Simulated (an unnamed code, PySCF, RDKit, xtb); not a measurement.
# Solving CH2FS+, step by step, part 2 of 2

Only the formula CH2FS+ is given (charge +1). Aim: find the structure of lowest free energy at 298.15 K, then its properties.

xtb, the unnamed code and PySCF; isolated molecules. The steps go on from the part before.

## Step 13: Frequencies after a tight-binding relaxation (GFN2-xTB)

start.xyz

```xyz
5
c126
C      0.489974     0.688621    -0.092444
F     -0.487598     1.428531    -0.407611
S      0.802168     0.195163     1.440248
H     -0.255187     0.832756     2.005308
H      1.141293     0.380869    -0.913911
```

Run with:

```bash
$ xtb start.xyz --gfn 2 --ohess tight --chrg 1
```

Standard output (excerpt; [...] marks lines left out):

```text
* xtb version 6.7.1
[...]
          :  # basis functions                  20          :
[...]
          :  # electrons                        18          :
[...]
          :  Hamiltonian                  GFN2-xTB          :
[...]
          :  net charge                          1          :
          :  unpaired electrons                  0          :
[...]
   *** convergence criteria satisfied after 10 iterations ***
[...]
   *** GEOMETRY OPTIMIZATION CONVERGED AFTER 9 ITERATIONS ***
[...]
   *** convergence criteria satisfied after 3 iterations ***
[...]
         ::                     SUMMARY                     ::
         :::::::::::::::::::::::::::::::::::::::::::::::::::::
         :: total energy             -10.599186409877 Eh    ::
         :: gradient norm              0.000023828187 Eh/a0 ::
         :: HOMO-LUMO gap              3.387955736550 eV    ::
         ::.................................................::
         :: SCC energy               -10.664871103531 Eh    ::
         :: -> isotropic ES            0.138049435378 Eh    ::
         :: -> anisotropic ES         -0.002444012486 Eh    ::
         :: -> anisotropic XC         -0.000685904293 Eh    ::
         :: -> dispersion             -0.001442484004 Eh    ::
         :: repulsion energy           0.065684693655 Eh    ::
         :: add. restraining           0.000000000000 Eh    ::
         :: total charge               1.000000000000 e     ::
         :::::::::::::::::::::::::::::::::::::::::::::::::::::
[...]
         9        2.0000           -0.7105421             -19.3348 (HOMO)
        10                         -0.5860370             -15.9469 (LUMO)
[...]
     #   Z          covCN         q      C6AA      α(0)
     1   6 C        2.685     0.159    24.542     8.107
     2   9 F        0.819    -0.020     9.533     3.647
     3  16 S        1.930     0.422   125.042    18.821
     4   1 H        0.921     0.243     0.905     1.488
     5   1 H        0.924     0.196     1.117     1.652
[...]
          | TOTAL ENERGY              -10.599186409877 Eh   |
          | TOTAL ENTHALPY            -10.568913876795 Eh   |
          | TOTAL FREE ENERGY         -10.598929459896 Eh   |
          | GRADIENT NORM               0.000023737231 Eh/α |
[...]
```

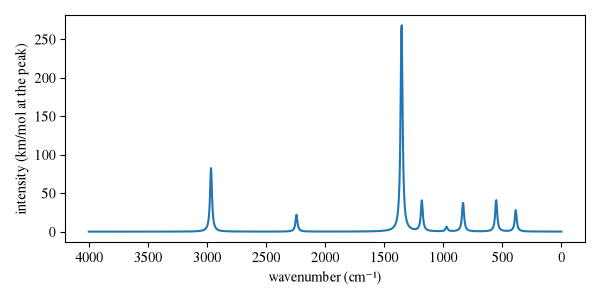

Harmonic infrared spectrum, unscaled, lines broadened by 10 cm⁻¹.

## Step 14: Electronic excitations (TD-CAM-B3LYP/def2-SVPD)

An in-house driver calls PySCF's response routines at TD-CAM-B3LYP/def2-SVPD; it has no typed input.

Standard output:

```text
coarse grid: 5040 points
cycle   1  E = -536.5910074520  dE =  8.251e-01  |g| = 5.884e-01  |ddm| = 2.515e+00
cycle   2  E = -536.5669785701  dE =  2.403e-02  |g| = 7.541e-01  |ddm| = 1.126e+00
cycle   3  E = -536.6819445620  dE = -1.150e-01  |g| = 6.866e-02  |ddm| = 6.745e-01
cycle   4  E = -536.6829342863  dE = -9.897e-04  |g| = 1.706e-02  |ddm| = 1.103e-01
cycle   5  E = -536.6829872284  dE = -5.294e-05  |g| = 7.264e-03  |ddm| = 2.019e-02
cycle   6  E = -536.6829987281  dE = -1.150e-05  |g| = 1.740e-03  |ddm| = 8.438e-03
cycle   7  E = -536.6829996892  dE = -9.611e-07  |g| = 3.686e-04  |ddm| = 2.845e-03
final grid: 45304 points
cycle   8  E = -536.7367701941  dE = -8.604e-06  |g| = 1.379e-03  |ddm| = 1.687e-02
cycle   9  E = -536.7367701834  dE =  1.063e-08  |g| = 1.544e-03  |ddm| = 2.759e-03
cycle  10  E = -536.7367706290  dE = -4.455e-07  |g| = 1.775e-04  |ddm| = 1.252e-03
cycle  11  E = -536.7367706381  dE = -9.100e-09  |g| = 5.968e-05  |ddm| = 2.712e-04
cycle  12  E = -536.7367706392  dE = -1.164e-09  |g| = 3.122e-05  |ddm| = 1.040e-04
cycle  13  E = -536.7367706395  dE = -2.581e-10  |g| = 6.374e-06  |ddm| = 3.932e-05
converged SCF energy = -536.7367706395

Static polarisability (au): isotropic 28.352, principal 20.532 26.335 38.190

Singlet excitations
state   eV       nm        f      main configurations
  1   6.3353    195.7   0.00171   H-1->L 0.87, H-2->L 0.12
  2   6.3926    193.9   0.20073   H->L 0.94
  3   7.1937    172.4   0.00387   H-2->L 0.87, H-1->L 0.12
  4   7.8393    158.2   0.00030   H->L+1 0.97
  5  10.0013    124.0   0.00433   H->L+2 0.86
  6  10.2658    120.8   0.08547   H-1->L+1 0.89
  7  10.3439    119.9   0.07034   H->L+3 0.92
  8  10.4783    118.3   0.00866   H-4->L 0.87

Triplet excitations (Tamm-Dancoff, eV): 3.6677 5.7212 6.6316
```

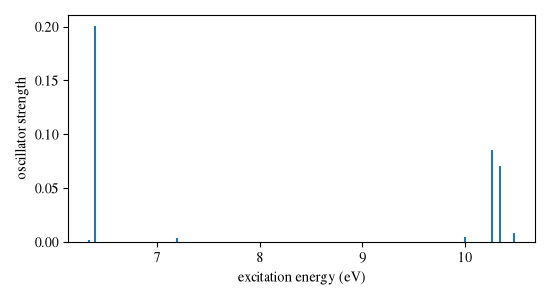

Vertical excitations as sticks.

The roots found:

```
excited state  energy (eV)  strength
            1        6.335    0.0017
            2        6.393    0.2007
            3        7.194    0.0039
            4        7.839    0.0003
            5       10.001    0.0043
            6       10.266    0.0855
            7       10.344    0.0703
            8       10.478    0.0087
```

## Step 15: NMR shieldings (GIAO PBE0/pcSseg-1)

An in-house driver calls PySCF's response routines at GIAO PBE0/pcSseg-1; it has no typed input.

Standard output:

```text
coarse grid: 5040 points
cycle   1  E = -536.5959224387  dE =  7.986e-01  |g| = 5.042e-01  |ddm| = 1.982e+00
cycle   2  E = -536.5259515033  dE =  6.997e-02  |g| = 8.094e-01  |ddm| = 7.573e-01
cycle   3  E = -536.6537576518  dE = -1.278e-01  |g| = 7.697e-02  |ddm| = 4.600e-01
cycle   4  E = -536.6549138539  dE = -1.156e-03  |g| = 2.934e-02  |ddm| = 1.038e-01
cycle   5  E = -536.6550723372  dE = -1.585e-04  |g| = 1.831e-02  |ddm| = 3.789e-02
cycle   6  E = -536.6551393889  dE = -6.705e-05  |g| = 1.092e-03  |ddm| = 1.374e-02
cycle   7  E = -536.6551396825  dE = -2.936e-07  |g| = 2.078e-04  |ddm| = 1.051e-03
final grid: 45304 points
cycle   8  E = -536.6802715598  dE = -7.919e-06  |g| = 5.994e-03  |ddm| = 1.395e-02
cycle   9  E = -536.6802521426  dE =  1.942e-05  |g| = 1.021e-02  |ddm| = 1.351e-02
cycle  10  E = -536.6802804283  dE = -2.829e-05  |g| = 7.667e-04  |ddm| = 9.230e-03
cycle  11  E = -536.6802805644  dE = -1.361e-07  |g| = 1.922e-04  |ddm| = 6.687e-04
cycle  12  E = -536.6802805691  dE = -4.670e-09  |g| = 6.499e-05  |ddm| = 1.205e-04
cycle  13  E = -536.6802805699  dE = -7.844e-10  |g| = 1.444e-05  |ddm| = 4.998e-05
converged SCF energy = -536.6802805699

GIAO shielding tensors (ppm)
atom      isotropic    diamagn.    paramagn.     s11        s22        s33       span
  0 C      -57.258     253.342    -310.600   -237.416    -20.715     86.358    323.774
  1 F       22.543     468.548    -446.005   -229.751   -103.790    401.171    630.922
  2 S      239.252    1053.512    -814.260   -227.541    437.166    508.131    735.672
  3 H       23.094      25.299      -2.204     19.458     20.807     29.019      9.561
  4 H       21.645      26.580      -4.935     19.305     19.629     26.000      6.695
```

Isotropic shieldings, averaged over atoms that the bond graph makes equivalent (absolute, not shifts):

```
atoms  shielding (ppm)
   C1            -57.3
   F2             22.5
   S3            239.3
   H4            23.09
   H5            21.64
```

## Step 16: One electron fewer at the same geometry (PBE0/def2-TZVPD)

input.yaml

```yaml
crystal:
  periodic: [false, false, false]
  atoms:
    - {symbol: C, position_ang: [0.489974, 0.688621, -0.092444]}
    - {symbol: F, position_ang: [-0.487598, 1.428531, -0.407611]}
    - {symbol: S, position_ang: [0.802168, 0.195163, 1.440248]}
    - {symbol: H, position_ang: [-0.255187, 0.832756, 2.005308]}
    - {symbol: H, position_ang: [1.141293, 0.380869, -0.913911]}
basis:
  gaussian:
    orbitals: def2-TZVPD
total_charge: 2
magnetization:
  spin_polarized: true
  initial_magnetization: 1
hamiltonian:
  xc: pbe0
```

Run with:

```bash
$ dft run input.yaml --threads 2 --pin off --max-ram 4350MiB --events-out events.jsonl --progress --plain --runs-dir runs
```

Standard output:

```text
Warning: RAYON_NUM_THREADS=2 ignored (pool sized by the plan → 2); use --threads N
Functional definition: PBE0
  name "PBE0"
  parameter a = 0.25
  parameter kappa = 0.804
  parameter beta = 0.06672455060314922
  exchange = (1 - a)*pbe_x(kappa = kappa, mu = beta*pi^2/3) + a*exact_x
  correlation = pbe_c(beta = beta)
788 factors; their error is unknown
mean field evaluation 1: about -14555.6196 eV, gradient 8.6e1 eV
mean field evaluation 2: about -14162.2543 eV, gradient 2.4e2 eV
mean field evaluation 4: about -14578.4432 eV, gradient 5.4e1 eV
mean field evaluation 8: about -14587.7307 eV, gradient 1.4e-1 eV
mean field evaluation 16: about -14587.7593 eV, gradient 1.0e-3 eV
mean field -14587.75927507 eV, -536.0902654203 hartree, gradient 5.8e-5 eV, S^2 0.756877; 2 other end points of the search recorded, 0 dependent functions left out
reference -14587.75929685 eV, -536.0902662209 hartree; 16, 15 occupied and 125, 126 virtual orbitals, 788 factors
Total energy: -14587.75929685 eV, -536.0902662209 hartree
```

Wall time 2.8 s (2 threads of Intel Xeon at 2.70GHz, shared host).

Difference from the parent: 19.04 eV.

## Step 17: One electron more at the same geometry (PBE0/def2-TZVPD)

Changes to input.yaml since step 16:

```diff
@@ -1 +1,4 @@
+basis:
+  gaussian:
+    orbitals: def2-TZVPD
 crystal:
@@ -8,6 +11,2 @@
     - {symbol: H, position_ang: [1.141293, 0.380869, -0.913911]}
-basis:
-  gaussian:
-    orbitals: def2-TZVPD
-total_charge: 2
 magnetization:
@@ -17 +16,3 @@
   xc: pbe0
+scf:
+  lower_state_search: "off"
```

Run with:

```bash
$ dft run input.yaml --threads 2 --pin off --max-ram 4350MiB --events-out events.jsonl --progress --plain --runs-dir runs
```

Standard output (excerpt; [...] marks lines left out):

```text
Warning: RAYON_NUM_THREADS=2 ignored (pool sized by the plan → 2); use --threads N
Functional definition: PBE0
  name "PBE0"
[...]
788 factors; their error is unknown
[...]
mean field -14613.96360764 eV, -537.0532568804 hartree, gradient 9.7e-6 eV, S^2 0.756414; 0 other end points of the search recorded, 0 dependent functions left out
reference -14613.96364898 eV, -537.0532583998 hartree; 17, 16 occupied and 124, 125 virtual orbitals, 788 factors
Total energy: -14613.96364898 eV, -537.0532583998 hartree
Checks for a lower state left out: stability, starts, cluster_reference, orbital_swaps, neighbouring_geometries, increment
```

Wall time 1.6 s (2 threads of Intel Xeon at 2.70GHz, shared host).

Parent less the species with the added electron: 7.16 eV.

## Step 18: The triplet at the same geometry (PBE0/def2-TZVPD)

input.yaml

```yaml
basis:
  gaussian: {orbitals: def2-TZVPD}
crystal:
  periodic: [false, false, false]
  atoms:
    - {symbol: C, position_ang: [0.489974, 0.688621, -0.092444]}
    - {symbol: F, position_ang: [-0.487598, 1.428531, -0.407611]}
    - {symbol: S, position_ang: [0.802168, 0.195163, 1.440248]}
    - {symbol: H, position_ang: [-0.255187, 0.832756, 2.005308]}
    - {symbol: H, position_ang: [1.141293, 0.380869, -0.913911]}
total_charge: 1
hamiltonian: {xc: pbe0}
magnetization: {spin_polarized: true, initial_magnetization: 2}
```

Run with:

```bash
$ dft run input.yaml --threads 2 --pin off --max-ram 4350MiB --events-out events.jsonl --progress --plain --runs-dir runs
```

Standard output:

```text
Warning: RAYON_NUM_THREADS=2 ignored (pool sized by the plan → 2); use --threads N
Functional definition: PBE0
  name "PBE0"
  parameter a = 0.25
  parameter kappa = 0.804
  parameter beta = 0.06672455060314922
  exchange = (1 - a)*pbe_x(kappa = kappa, mu = beta*pi^2/3) + a*exact_x
  correlation = pbe_c(beta = beta)
788 factors; their error is unknown
mean field evaluation 1: about -14595.8968 eV, gradient 4.5e1 eV
mean field evaluation 2: about -14544.1172 eV, gradient 1.1e2 eV
mean field evaluation 4: about -14602.7521 eV, gradient 7.8e0 eV
mean field evaluation 8: about -14603.0325 eV, gradient 1.4e-1 eV
mean field evaluation 16: about -14603.0666 eV, gradient 9.7e-5 eV
mean field -14603.06663974 eV, -536.6528006962 hartree, gradient 3.1e-5 eV, S^2 2.011031; 0 other end points of the search recorded, 0 dependent functions left out
reference -14603.06666945 eV, -536.6528017880 hartree; 17, 15 occupied and 124, 126 virtual orbitals, 788 factors
Total energy: -14603.06666945 eV, -536.6528017880 hartree
```

Wall time 2.4 s (2 threads of Intel Xeon at 2.70GHz, shared host).

It lies 3.73 eV above the singlet.

## Step 19: Stability of the closed-shell solution (PBE0/def2-SVP)

job.py

```python
# FC=[SH+]
from pyscf import gto, dft

mol = gto.M(
    atom=[
    ('C', (0.489974, 0.688621, -0.092444)),
    ('F', (-0.487598, 1.428531, -0.407611)),
    ('S', (0.802168, 0.195163, 1.440248)),
    ('H', (-0.255187, 0.832756, 2.005308)),
    ('H', (1.141293, 0.380869, -0.913911)),
],
    verbose=3,
    spin=0,
    basis='def2-svp',
    max_memory=3100,
    charge=1,
)

calc0 = dft.RKS(mol, xc='pbe0')
calc0 = calc0.density_fit(auxbasis='def2-universal-jkfit')
calc0.max_cycle = 100
calc0.grids.level = 3
calc0.kernel()
if not calc0.converged:
    calc0 = calc0.newton().run(calc0.mo_coeff, calc0.mo_occ)

e_final = calc0.e_tot
print(f'total energy: {e_final:.8f} hartree')
mo_i, mo_e, stable_i, stable_e = calc0.stability(internal=True, external=True, return_status=True)
print('stable: internal', stable_i, 'external', stable_e)
```

Run with:

```bash
$ OMP_NUM_THREADS=2 python job.py
```

Standard output:

```text
converged SCF energy = -536.482612189447
total energy: -536.48261219 hartree
<class 'pyscf.df.df_jk.DFRKS'> wavefunction is stable in the internal stability analysis
<class 'pyscf.df.df_jk.DFRKS'> wavefunction is stable in the real -> complex stability analysis
<class 'pyscf.df.df_jk.DFRKS'> wavefunction is stable in the RHF/RKS -> UHF/UKS stability analysis
stable: internal True external True
```

## Step 20: Summary of results

This closing draws on all 2 parts.

| quantity | value |
| --- | --- |
| lowest structure found | FC=[SH+], singlet, Cs |
| next finalist | FC=[SH+], singlet, 0.5 kcal/mol higher in G |
| share at equilibrium, among the finalists | 68.4 % |
| funnel | 13 starts, 8 minima at GFN2-xTB, 7 screening runs, 3 relaxed, 3 ranked |
| harmonic wavenumbers, lowest and highest (PBE0-D4/def2-TZVP) | 437 and 3161 cm⁻¹ |
| rotational constants, same geometry | 1.937, 0.2039, 0.1845 cm⁻¹ |
| HOMO energy (PBE0/def2-TZVPD) | -16.37 eV |
| LUMO energy (PBE0/def2-TZVPD) | -9.59 eV |
| HOMO–LUMO gap (PBE0/def2-TZVPD) | 6.78 eV |
| lowest excitation (TD-CAM-B3LYP/def2-SVPD) | 6.34 eV (f = 0.002) |
| strongest of the states computed, same level | 6.39 eV (f = 0.201) |
| lowest triplet excitation, same level, Tamm-Dancoff | 3.67 eV |
| vertical ionisation energy | 19.04 eV |
| vertical recombination energy (electron added) | 7.16 eV |
| vertical triplet less singlet | +3.73 eV |

In words: The lowest structure found is `FC=[SH+]`. The next finalist is drawn with the same bonds. At 0.5 kcal/mol the two aren't resolved. HF/STO-3G, r2SCAN-D4/def2-SVP, PBE0-D4/def2-TZVP, HF/def2-TZVPP and MP2/def2-TZVPP already put its bonding pattern lowest among the structures in one piece; GFN2-xTB favours the singlet C=[S+]F. A large T1 diagnostic among the finalists warns that one reference determinant may not suffice. It concerns: the finalist C=[S+]F (singlet). Lowest found is not proven lowest: the search is finite, and each finalist counts with one conformer.
